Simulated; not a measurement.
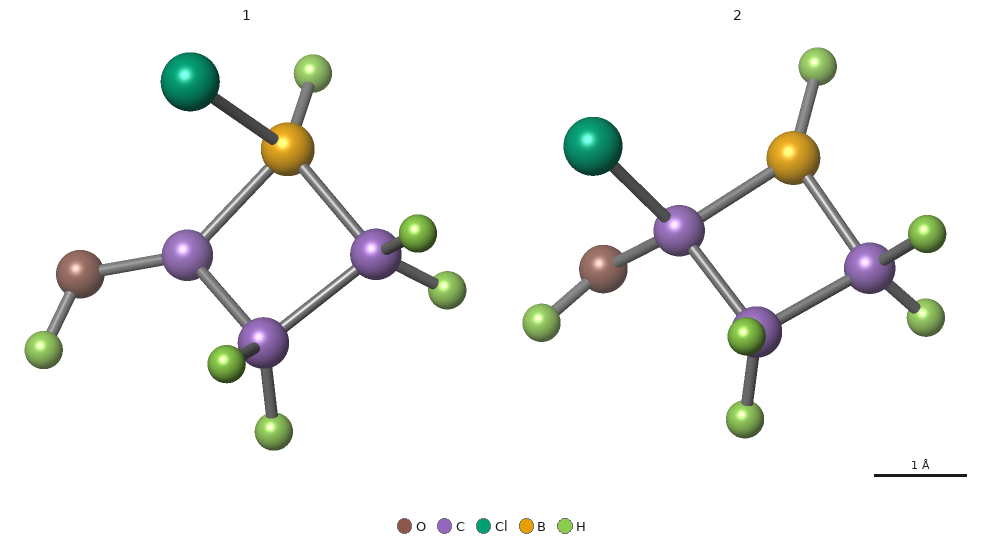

Two geometries of C₃H₆BClO (coarse preliminary run), drawn at one scale. One is the start of a relaxation, the other its converged end. A ball-and-stick model, seen at a tilt.

All numbers below come from an electronic-structure code, RKS PBE-D4/def2-SVP. (force threshold 0.03 eV/Å; at most 200 steps)

Question: Which one is relaxed?

Answer: Structure 1 is the relaxed one. The start comes from a force field. The atom that moves furthest after the best rigid fit is the Cl atom (1.20 Å). Largest moves by element: Cl 1.20 Å, H 0.53 Å, C 0.45 Å, O 0.40 Å, B 0.23 Å. Some distances before and after: B–Cl 2.714 → 1.955 Å, C–Cl 1.758 → 2.434 Å, Cl–O 2.601 → 3.177 Å, C–O 1.412 → 1.303 Å. New bonds form, among them: B–Cl (2.71 → 1.96 Å). Bonds break, among them: C–Cl (1.76 → 2.43 Å). Among the angles between lasting bonds that change: O–C–B 114.7° → 138.5°, O–C–C 114.7° → 127.9°, C–B–H 138.7° → 128.6°. The energy falls by 101.7 kJ/mol in 15 accepted moves (16 points after the start). The largest force component goes from 2.7 to 0.03 eV/Å. The line search rejected the trial step at point 10 of the run, counted from 0.

Timing: the run behind this (12 atoms in its input) took 28 s of wall time on 4 threads of Arm Neoverse V1. Launch command: `dft run in.yaml --threads 4 --pin off --events-out ev --progress --plain --max-ram 10444MiB`. The host was shared with other jobs. The program was a development build.
